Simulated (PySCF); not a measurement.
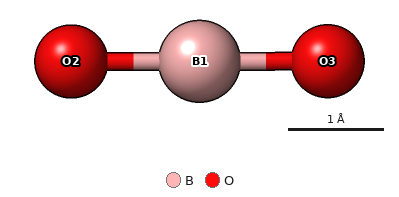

Fig. 1: The structure as given in the input (ball-and-stick view, seen on its broad side; atoms are numbered from 1 in the order of the input).

## Single-point calculation of BO$_{2}$

- system: BO$_{2}$, multiplicity 2
- method: UKS-based PBE, B def2-TZVP, O def2-TZVP; non-relativistic Hamiltonian; density fitting (PySCF 2.14.0)

### The program's output
```
init E= -175.259002893822
  alpha nocc = 11  HOMO = -0.390181817905935  LUMO = -0.0630067990830128
cycle= 1 E= -175.064465683483  delta_E= 0.195  |g|= 0.532  |ddm|= 1.31
  alpha nocc = 11  HOMO = -0.196715792447453  LUMO = -0.0282953647561222
  beta  nocc = 10  HOMO = -0.186190440212235  LUMO = -0.182273207782425
  HOMO = -0.186190440212  LUMO = -0.182273207782  gap/eV = 0.10659
cycle= 2 E= -174.453480293261  delta_E= 0.611  |g|= 1.35  |ddm|= 0.857
  alpha nocc = 11  HOMO = -0.309496750825172  LUMO = -0.038329119158977
  beta  nocc = 10  HOMO = -0.297813945078513  LUMO = -0.289592086877918
  HOMO = -0.297813945079  LUMO = -0.289592086878  gap/eV = 0.22373
cycle= 3 E= -175.175397376169  delta_E= -0.722  |g|= 0.0437  |ddm|= 0.604
  alpha nocc = 11  HOMO = -0.321343275123979  LUMO = -0.0504936798939895
  beta  nocc = 10  HOMO = -0.30901371375585  LUMO = -0.297706847404868
  HOMO = -0.309013713756  LUMO = -0.297706847405  gap/eV = 0.30768
cycle= 4 E= -175.176415535753  delta_E= -0.00102  |g|= 0.0228  |ddm|= 0.0594
  alpha nocc = 11  HOMO = -0.31781025961558  LUMO = -0.0475588310116599
  beta  nocc = 10  HOMO = -0.304945246842524  LUMO = -0.292687775716058
  HOMO = -0.304945246843  LUMO = -0.292687775716  gap/eV = 0.33354
cycle= 5 E= -175.176678787111  delta_E= -0.000263  |g|= 0.0045  |ddm|= 0.0229
  alpha nocc = 11  HOMO = -0.318435040562402  LUMO = -0.0478608167255068
  beta  nocc = 10  HOMO = -0.305094249237764  LUMO = -0.29244665989984
  HOMO = -0.305094249238  LUMO = -0.2924466599  gap/eV = 0.34416
cycle= 6 E= -175.176692703047  delta_E= -1.39e-05  |g|= 0.000811  |ddm|= 0.00424
  alpha nocc = 11  HOMO = -0.318566762356145  LUMO = -0.0479558764785715
  beta  nocc = 10  HOMO = -0.305048870490248  LUMO = -0.292320952704007
  HOMO = -0.30504887049  LUMO = -0.292320952704  gap/eV = 0.34634
cycle= 7 E= -175.176693510417  delta_E= -8.07e-07  |g|= 0.000282  |ddm|= 0.00119
  alpha nocc = 11  HOMO = -0.318567410678948  LUMO = -0.0479706008182177
  beta  nocc = 10  HOMO = -0.304990018099963  LUMO = -0.292257996616113
  HOMO = -0.3049900181  LUMO = -0.292257996616  gap/eV = 0.34646
cycle= 8 E= -175.176693577862  delta_E= -6.74e-08  |g|= 3.24e-05  |ddm|= 0.000374
  alpha nocc = 11  HOMO = -0.318575561924437  LUMO = -0.0479741158089233
  beta  nocc = 10  HOMO = -0.304987962276911  LUMO = -0.292260408235227
  HOMO = -0.304987962277  LUMO = -0.292260408235  gap/eV = 0.34633
cycle= 9 E= -175.176693578878  delta_E= -1.02e-09  |g|= 5.05e-06  |ddm|= 4.35e-05
  alpha nocc = 11  HOMO = -0.318576887658448  LUMO = -0.0479741273501126
  beta  nocc = 10  HOMO = -0.304988280969784  LUMO = -0.292261102467646
  HOMO = -0.30498828097  LUMO = -0.292261102468  gap/eV = 0.34632
Extra cycle  E= -175.17669357887  delta_E= 8.04e-12  |g|= 8.96e-06  |ddm|= 1.04e-05
converged SCF energy = -175.17669357887  <S^2> = 0.76294272  2S+1 = 2.0129011
```

This output came from the following input.

### The input
```python
from pyscf import gto, scf, dft
mol = gto.M(atom='''
B      0.000000     0.000000     0.000000
O      0.000000     0.000000     1.350000
O      0.000000     0.000000    -1.350000''',
    basis={'B': 'def2-TZVP', 'O': 'def2-TZVP'},
    charge=0, spin=1)
mf = dft.UKS(mol, xc='PBE')
mf.grids.atom_grid = (50, 194)
aux = {'B': 'def2-universal-JKFIT', 'O': 'def2-universal-JKFIT'}
mf = mf.density_fit(auxbasis=aux)
mf.conv_tol = 1e-08
mf.diis_space = 10
mf.max_cycle = 60
mf.init_guess = 'minao'
mf.verbose = 4
mf.kernel()
```

The script is an equivalent of the set-up of the self-consistent field. The run itself was carried out by a driver, which started from the orbitals of the step before it where there was one and computed the further properties.

Command:
```bash
OMP_NUM_THREADS=4 python axn.py task.json out
```

### Results in brief

- outcome: converged
- SCF energy: −175.176694 hartree
- hardware: 4 threads of Arm Neoverse V2, 24 GiB of memory available, shared host
- wall time: 4.7 s (CPU time 13 s)
- peak memory: 0.36 GiB
